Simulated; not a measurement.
# Si$_{2}$H$_{6}$O: molecular dynamics (part 1 of 3)

- system: Si$_{2}$H$_{6}$O
- method: RKS B3LYP/6-31G*

It belongs to a series of runs on one base structure; here: dynamics from the highest image of the converged band. Figures and captions count atoms from 1; the log counts them from 0 in places.

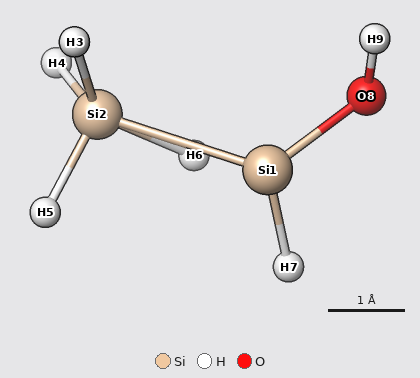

Figure 1. The structure as given in the input (ball-and-stick view, seen at a tilt; atoms are numbered from 1 in the order of the input).

### Summary

| quantity | value |
| --- | --- |
| outcome | finished |
| mean temperature over the second half | 1248 K |
| trajectory | 200 steps, 100 fs |
| ensemble | nve |
| temperature in the input | 300.0 K |
| time step | 0.5 fs |
| potential energy (last step) | −17900.3487 eV |
| mean-field energy (last step) | −17900.3487 eV |
| largest force (length of the vector) (last step) | 1.985 eV/Å |
| hardware | 1 thread of Arm Neoverse V1, 24 GiB of memory available, shared host |
| wall time | 8.8 min |
| peak memory | 0.12 GiB |

So short a trajectory is not equilibrated.

### Input file
```yaml
crystal:
  periodic: [false, false, false]
  atoms:
    - { symbol: Si, position_ang: [-0.414373, 0.111669, 0.262838] }
    - { symbol: Si, position_ang: [1.156893, -0.038014, 2.089215] }
    - { symbol: H, position_ang: [0.365177, -0.642081, 3.201963] }
    - { symbol: H, position_ang: [2.462713, -0.764258, 2.154948] }
    - { symbol: H, position_ang: [1.361101, 1.415364, 2.307721] }
    - { symbol: H, position_ang: [1.303904, -0.068664, 0.406429] }
    - { symbol: H, position_ang: [0.070142, 1.102549, -0.746969] }
    - { symbol: O, position_ang: [-0.779139, -1.252928, -0.651579] }
    - { symbol: H, position_ang: [-1.353717, -1.879637, -0.190968] }
basis:
  gaussian: { orbitals: "6-31G*" }
hamiltonian:
  xc: b3lyp
md:
  timestep: 0.5
  n_steps: 200
  ensemble: nve
  temperature: 300.0
  initial_velocities: maxwell_boltzmann
  seed: 10140
```

Command:
```bash
dft run input.yaml --threads 1 --pin off --max-ram 2048MiB --backend cpu --events-out ev --progress --plain --runs-dir out
```

### Output
```
Engine: dft, aarch64-unknown-linux-gnu
Functional definition: B3LYP
  parameter a0 = 0.2
  parameter ax = 0.72
  parameter ac = 0.81
  exchange = (1 - a0 - ax)*slater_x + ax*b88_x + a0*exact_x
  correlation = (1 - ac)*vwn_rpa_c + ac*lyp_c
686 factors; integrals over basis functions are off by at most 7.3e-4 eV
mean field evaluation 1: about -17894.3940 eV, gradient 4.9e1 eV
mean field evaluation 2: about -17878.9803 eV, gradient 1.0e2 eV
mean field evaluation 4: about -17898.5707 eV, gradient 3.6e0 eV
mean field evaluation 8: about -17898.6372 eV, gradient 2.9e-2 eV
mean field -17898.63722773 eV, -657.7627859871 hartree, gradient 7.0e-5 eV, S^2 0.000000; 0 other end points of the search recorded, 0 dependent functions left out
the calculation of the forces begins
reference -17898.63747084 eV, -657.7627949213 hartree; 21, 21 occupied and 44, 44 virtual orbitals, 686 factors
md step     0: t =     0.00 fs  T =   300.0 K  F+E_penalty+E_count = -17898.63722773 eV  E_kin = 0.271446 eV  conserved = -17898.36578173 eV  (23 SCF iters)
these checks for a lower state are left out or cut short: starts, cluster_reference, orbital_swaps, neighbouring_geometries, increment
686 factors; integrals over basis functions are off by at most 7.2e-4 eV
mean field evaluation 16: about -17898.6202 eV, gradient 6.3e-1 eV
mean field -17898.63308044 eV, -657.7626335768 hartree, gradient 2.4e-5 eV, S^2 0.000000; 0 other end points of the search recorded, 0 dependent functions left out
the calculation of the forces begins
reference -17898.63332335 eV, -657.7626425037 hartree; 21, 21 occupied and 44, 44 virtual orbitals, 686 factors
md step     1: t =     0.50 fs  T =   295.5 K  F+E_penalty+E_count = -17898.63308044 eV  E_kin = 0.267361 eV  conserved = -17898.36571979 eV  (26 SCF iters)
[... from here on the SCF iterations and repeated set-up lines of each step are left out, up to the last step ...]
md step     2: t =     1.00 fs  T =   283.0 K  F+E_penalty+E_count = -17898.62160453 eV  E_kin = 0.256031 eV  conserved = -17898.36557337 eV  (27 SCF iters)
md step     3: t =     1.50 fs  T =   264.9 K  F+E_penalty+E_count = -17898.60505357 eV  E_kin = 0.239662 eV  conserved = -17898.36539158 eV  (22 SCF iters)
md step     4: t =     2.00 fs  T =   244.3 K  F+E_penalty+E_count = -17898.58625890 eV  E_kin = 0.221033 eV  conserved = -17898.36522588 eV  (23 SCF iters)
md step     5: t =     2.50 fs  T =   224.0 K  F+E_penalty+E_count = -17898.56781438 eV  E_kin = 0.202699 eV  conserved = -17898.36511551 eV  (23 SCF iters)
md step     6: t =     3.00 fs  T =   206.0 K  F+E_penalty+E_count = -17898.55144723 eV  E_kin = 0.186367 eV  conserved = -17898.36507982 eV  (23 SCF iters)
md step     7: t =     3.50 fs  T =   190.8 K  F+E_penalty+E_count = -17898.53771910 eV  E_kin = 0.172606 eV  conserved = -17898.36511262 eV  (22 SCF iters)
md step     8: t =     4.00 fs  T =   177.9 K  F+E_penalty+E_count = -17898.52613200 eV  E_kin = 0.160949 eV  conserved = -17898.36518332 eV  (23 SCF iters)
md step     9: t =     4.50 fs  T =   166.2 K  F+E_penalty+E_count = -17898.51561614 eV  E_kin = 0.150370 eV  conserved = -17898.36524609 eV  (23 SCF iters)
md step    10: t =     5.00 fs  T =   154.7 K  F+E_penalty+E_count = -17898.50523944 eV  E_kin = 0.139979 eV  conserved = -17898.36526031 eV  (23 SCF iters)
md step    11: t =     5.50 fs  T =   143.2 K  F+E_penalty+E_count = -17898.49482047 eV  E_kin = 0.129606 eV  conserved = -17898.36521400 eV  (23 SCF iters)
md step    12: t =     6.00 fs  T =   132.6 K  F+E_penalty+E_count = -17898.48508233 eV  E_kin = 0.119944 eV  conserved = -17898.36513798 eV  (23 SCF iters)
md step    13: t =     6.50 fs  T =   123.9 K  F+E_penalty+E_count = -17898.47717527 eV  E_kin = 0.112087 eV  conserved = -17898.36508806 eV  (23 SCF iters)
md step    14: t =     7.00 fs  T =   118.0 K  F+E_penalty+E_count = -17898.47183618 eV  E_kin = 0.106731 eV  conserved = -17898.36510482 eV  (23 SCF iters)
md step    15: t =     7.50 fs  T =   114.5 K  F+E_penalty+E_count = -17898.46878693 eV  E_kin = 0.103607 eV  conserved = -17898.36518042 eV  (23 SCF iters)
md step    16: t =     8.00 fs  T =   112.3 K  F+E_penalty+E_count = -17898.46685431 eV  E_kin = 0.101591 eV  conserved = -17898.36526375 eV  (23 SCF iters)
md step    17: t =     8.50 fs  T =   109.9 K  F+E_penalty+E_count = -17898.46473655 eV  E_kin = 0.099437 eV  conserved = -17898.36529957 eV  (24 SCF iters)
md step    18: t =     9.00 fs  T =   106.8 K  F+E_penalty+E_count = -17898.46185497 eV  E_kin = 0.096592 eV  conserved = -17898.36526296 eV  (24 SCF iters)
md step    19: t =     9.50 fs  T =   103.4 K  F+E_penalty+E_count = -17898.45874761 eV  E_kin = 0.093577 eV  conserved = -17898.36517040 eV  (24 SCF iters)
md step    20: t =    10.00 fs  T =   101.4 K  F+E_penalty+E_count = -17898.45683582 eV  E_kin = 0.091772 eV  conserved = -17898.36506414 eV  (23 SCF iters)
md step    21: t =    10.50 fs  T =   102.5 K  F+E_penalty+E_count = -17898.45777633 eV  E_kin = 0.092786 eV  conserved = -17898.36499047 eV  (23 SCF iters)
md step    22: t =    11.00 fs  T =   108.0 K  F+E_penalty+E_count = -17898.46273531 eV  E_kin = 0.097753 eV  conserved = -17898.36498246 eV  (24 SCF iters)
md step    23: t =    11.50 fs  T =   118.0 K  F+E_penalty+E_count = -17898.47185907 eV  E_kin = 0.106808 eV  conserved = -17898.36505155 eV  (23 SCF iters)
md step    24: t =    12.00 fs  T =   131.4 K  F+E_penalty+E_count = -17898.48408981 eV  E_kin = 0.118905 eV  conserved = -17898.36518483 eV  (24 SCF iters)
md step    25: t =    12.50 fs  T =   145.9 K  F+E_penalty+E_count = -17898.49737471 eV  E_kin = 0.132028 eV  conserved = -17898.36534692 eV  (24 SCF iters)
md step    26: t =    13.00 fs  T =   158.9 K  F+E_penalty+E_count = -17898.50923326 eV  E_kin = 0.143745 eV  conserved = -17898.36548776 eV  (24 SCF iters)
md step    27: t =    13.50 fs  T =   168.0 K  F+E_penalty+E_count = -17898.51754545 eV  E_kin = 0.151986 eV  conserved = -17898.36555910 eV  (24 SCF iters)
md step    28: t =    14.00 fs  T =   172.1 K  F+E_penalty+E_count = -17898.52129303 eV  E_kin = 0.155755 eV  conserved = -17898.36553764 eV  (23 SCF iters)
md step    29: t =    14.50 fs  T =   171.8 K  F+E_penalty+E_count = -17898.52089895 eV  E_kin = 0.155457 eV  conserved = -17898.36544181 eV  (24 SCF iters)
md step    30: t =    15.00 fs  T =   168.6 K  F+E_penalty+E_count = -17898.51791751 eV  E_kin = 0.152590 eV  conserved = -17898.36532734 eV  (23 SCF iters)
md step    31: t =    15.50 fs  T =   164.6 K  F+E_penalty+E_count = -17898.51417956 eV  E_kin = 0.148928 eV  conserved = -17898.36525165 eV  (23 SCF iters)
md step    32: t =    16.00 fs  T =   161.0 K  F+E_penalty+E_count = -17898.51092161 eV  E_kin = 0.145688 eV  conserved = -17898.36523387 eV  (23 SCF iters)
md step    33: t =    16.50 fs  T =   158.3 K  F+E_penalty+E_count = -17898.50848995 eV  E_kin = 0.143245 eV  conserved = -17898.36524517 eV  (24 SCF iters)
md step    34: t =    17.00 fs  T =   156.4 K  F+E_penalty+E_count = -17898.50676462 eV  E_kin = 0.141527 eV  conserved = -17898.36523730 eV  (23 SCF iters)
md step    35: t =    17.50 fs  T =   155.5 K  F+E_penalty+E_count = -17898.50587769 eV  E_kin = 0.140693 eV  conserved = -17898.36518427 eV  (23 SCF iters)
md step    36: t =    18.00 fs  T =   156.4 K  F+E_penalty+E_count = -17898.50662355 eV  E_kin = 0.141525 eV  conserved = -17898.36509884 eV  (23 SCF iters)
md step    37: t =    18.50 fs  T =   160.5 K  F+E_penalty+E_count = -17898.51028777 eV  E_kin = 0.145267 eV  conserved = -17898.36502082 eV  (23 SCF iters)
md step    38: t =    19.00 fs  T =   169.2 K  F+E_penalty+E_count = -17898.51805162 eV  E_kin = 0.153059 eV  conserved = -17898.36499239 eV  (24 SCF iters)
md step    39: t =    19.50 fs  T =   182.7 K  F+E_penalty+E_count = -17898.53033837 eV  E_kin = 0.165300 eV  conserved = -17898.36503845 eV  (24 SCF iters)
md step    40: t =    20.00 fs  T =   200.3 K  F+E_penalty+E_count = -17898.54641062 eV  E_kin = 0.181252 eV  conserved = -17898.36515848 eV  (25 SCF iters)
md step    41: t =    20.50 fs  T =   220.0 K  F+E_penalty+E_count = -17898.56436059 eV  E_kin = 0.199032 eV  conserved = -17898.36532855 eV  (24 SCF iters)
md step    42: t =    21.00 fs  T =   238.7 K  F+E_penalty+E_count = -17898.58148537 eV  E_kin = 0.215979 eV  conserved = -17898.36550649 eV  (23 SCF iters)
md step    43: t =    21.50 fs  T =   253.4 K  F+E_penalty+E_count = -17898.59495850 eV  E_kin = 0.229318 eV  conserved = -17898.36564092 eV  (23 SCF iters)
md step    44: t =    22.00 fs  T =   261.9 K  F+E_penalty+E_count = -17898.60264482 eV  E_kin = 0.236960 eV  conserved = -17898.36568527 eV  (28 SCF iters)
md step    45: t =    22.50 fs  T =   263.3 K  F+E_penalty+E_count = -17898.60382934 eV  E_kin = 0.238213 eV  conserved = -17898.36561610 eV  (28 SCF iters)
md step    46: t =    23.00 fs  T =   258.7 K  F+E_penalty+E_count = -17898.59956466 eV  E_kin = 0.234113 eV  conserved = -17898.36545213 eV  (23 SCF iters)
md step    47: t =    23.50 fs  T =   251.0 K  F+E_penalty+E_count = -17898.59237359 eV  E_kin = 0.227121 eV  conserved = -17898.36525285 eV  (23 SCF iters)
md step    48: t =    24.00 fs  T =   243.4 K  F+E_penalty+E_count = -17898.58532220 eV  E_kin = 0.220229 eV  conserved = -17898.36509291 eV  (24 SCF iters)
md step    49: t =    24.50 fs  T =   238.6 K  F+E_penalty+E_count = -17898.58087935 eV  E_kin = 0.215860 eV  conserved = -17898.36501918 eV  (24 SCF iters)
md step    50: t =    25.00 fs  T =   237.8 K  F+E_penalty+E_count = -17898.58021127 eV  E_kin = 0.215189 eV  conserved = -17898.36502249 eV  (24 SCF iters)
md step    51: t =    25.50 fs  T =   241.2 K  F+E_penalty+E_count = -17898.58330686 eV  E_kin = 0.218255 eV  conserved = -17898.36505145 eV  (23 SCF iters)
md step    52: t =    26.00 fs  T =   248.3 K  F+E_penalty+E_count = -17898.58973656 eV  E_kin = 0.224682 eV  conserved = -17898.36505477 eV  (23 SCF iters)
md step    53: t =    26.50 fs  T =   259.1 K  F+E_penalty+E_count = -17898.59944291 eV  E_kin = 0.234431 eV  conserved = -17898.36501160 eV  (23 SCF iters)
md step    54: t =    27.00 fs  T =   274.2 K  F+E_penalty+E_count = -17898.61307567 eV  E_kin = 0.248138 eV  conserved = -17898.36493754 eV  (23 SCF iters)
md step    55: t =    27.50 fs  T =   295.0 K  F+E_penalty+E_count = -17898.63177290 eV  E_kin = 0.266905 eV  conserved = -17898.36486812 eV  (23 SCF iters)
md step    56: t =    28.00 fs  T =   322.5 K  F+E_penalty+E_count = -17898.65661998 eV  E_kin = 0.291781 eV  conserved = -17898.36483856 eV  (23 SCF iters)
md step    57: t =    28.50 fs  T =   357.2 K  F+E_penalty+E_count = -17898.68809775 eV  E_kin = 0.323228 eV  conserved = -17898.36486995 eV  (22 SCF iters)
md step    58: t =    29.00 fs  T =   398.7 K  F+E_penalty+E_count = -17898.72574644 eV  E_kin = 0.360784 eV  conserved = -17898.36496281 eV  (23 SCF iters)
md step    59: t =    29.50 fs  T =   445.5 K  F+E_penalty+E_count = -17898.76815386 eV  E_kin = 0.403057 eV  conserved = -17898.36509723 eV  (23 SCF iters)
md step    60: t =    30.00 fs  T =   495.2 K  F+E_penalty+E_count = -17898.81327856 eV  E_kin = 0.448043 eV  conserved = -17898.36523568 eV  (26 SCF iters)
md step    61: t =    30.50 fs  T =   545.6 K  F+E_penalty+E_count = -17898.85904704 eV  E_kin = 0.493714 eV  conserved = -17898.36533289 eV  (26 SCF iters)
md step    62: t =    31.00 fs  T =   595.4 K  F+E_penalty+E_count = -17898.90406575 eV  E_kin = 0.538714 eV  conserved = -17898.36535208 eV  (26 SCF iters)
md step    63: t =    31.50 fs  T =   644.2 K  F+E_penalty+E_count = -17898.94818169 eV  E_kin = 0.582896 eV  conserved = -17898.36528595 eV  (26 SCF iters)
md step    64: t =    32.00 fs  T =   693.4 K  F+E_penalty+E_count = -17898.99257346 eV  E_kin = 0.627404 eV  conserved = -17898.36516979 eV  (27 SCF iters)
md step    65: t =    32.50 fs  T =   745.0 K  F+E_penalty+E_count = -17899.03919325 eV  E_kin = 0.674123 eV  conserved = -17898.36506996 eV  (26 SCF iters)
md step    66: t =    33.00 fs  T =   800.9 K  F+E_penalty+E_count = -17899.08975107 eV  E_kin = 0.724705 eV  conserved = -17898.36504559 eV  (27 SCF iters)
md step    67: t =    33.50 fs  T =   861.7 K  F+E_penalty+E_count = -17899.14481878 eV  E_kin = 0.779711 eV  conserved = -17898.36510755 eV  (27 SCF iters)
md step    68: t =    34.00 fs  T =   926.6 K  F+E_penalty+E_count = -17899.20365271 eV  E_kin = 0.838441 eV  conserved = -17898.36521215 eV  (26 SCF iters)
md step    69: t =    34.50 fs  T =   994.2 K  F+E_penalty+E_count = -17899.26484505 eV  E_kin = 0.899554 eV  conserved = -17898.36529152 eV  (27 SCF iters)
md step    70: t =    35.00 fs  T =  1063.2 K  F+E_penalty+E_count = -17899.32733445 eV  E_kin = 0.962032 eV  conserved = -17898.36530231 eV  (24 SCF iters)
md step    71: t =    35.50 fs  T =  1133.7 K  F+E_penalty+E_count = -17899.39108677 eV  E_kin = 1.025839 eV  conserved = -17898.36524743 eV  (25 SCF iters)
md step    72: t =    36.00 fs  T =  1206.8 K  F+E_penalty+E_count = -17899.45707490 eV  E_kin = 1.091905 eV  conserved = -17898.36516993 eV  (24 SCF iters)
md step    73: t =    36.50 fs  T =  1283.7 K  F+E_penalty+E_count = -17899.52663759 eV  E_kin = 1.161508 eV  conserved = -17898.36512935 eV  (23 SCF iters)
md step    74: t =    37.00 fs  T =  1365.4 K  F+E_penalty+E_count = -17899.60058797 eV  E_kin = 1.235416 eV  conserved = -17898.36517246 eV  (24 SCF iters)
md step    75: t =    37.50 fs  T =  1451.3 K  F+E_penalty+E_count = -17899.67849346 eV  E_kin = 1.313177 eV  conserved = -17898.36531696 eV  (24 SCF iters)
md step    76: t =    38.00 fs  T =  1539.4 K  F+E_penalty+E_count = -17899.75840371 eV  E_kin = 1.392858 eV  conserved = -17898.36554525 eV  (23 SCF iters)
md step    77: t =    38.50 fs  T =  1626.1 K  F+E_penalty+E_count = -17899.83712057 eV  E_kin = 1.471311 eV  conserved = -17898.36580978 eV  (23 SCF iters)
md step    78: t =    39.00 fs  T =  1707.4 K  F+E_penalty+E_count = -17899.91092601 eV  E_kin = 1.544878 eV  conserved = -17898.36604820 eV  (23 SCF iters)
md step    79: t =    39.50 fs  T =  1779.7 K  F+E_penalty+E_count = -17899.97654504 eV  E_kin = 1.610343 eV  conserved = -17898.36620207 eV  (25 SCF iters)
md step    80: t =    40.00 fs  T =  1841.0 K  F+E_penalty+E_count = -17900.03203823 eV  E_kin = 1.665799 eV  conserved = -17898.36623926 eV  (26 SCF iters)
md step    81: t =    40.50 fs  T =  1891.1 K  F+E_penalty+E_count = -17900.07727335 eV  E_kin = 1.711101 eV  conserved = -17898.36617276 eV  (26 SCF iters)
md step    82: t =    41.00 fs  T =  1931.5 K  F+E_penalty+E_count = -17900.11370016 eV  E_kin = 1.747639 eV  conserved = -17898.36606135 eV  (25 SCF iters)
md step    83: t =    41.50 fs  T =  1964.4 K  F+E_penalty+E_count = -17900.14343447 eV  E_kin = 1.777453 eV  conserved = -17898.36598151 eV  (27 SCF iters)
md step    84: t =    42.00 fs  T =  1991.7 K  F+E_penalty+E_count = -17900.16808169 eV  E_kin = 1.802097 eV  conserved = -17898.36598491 eV  (26 SCF iters)
md step    85: t =    42.50 fs  T =  2013.6 K  F+E_penalty+E_count = -17900.18796641 eV  E_kin = 1.821903 eV  conserved = -17898.36606370 eV  (26 SCF iters)
md step    86: t =    43.00 fs  T =  2029.2 K  F+E_penalty+E_count = -17900.20223157 eV  E_kin = 1.836066 eV  conserved = -17898.36616534 eV  (26 SCF iters)
```
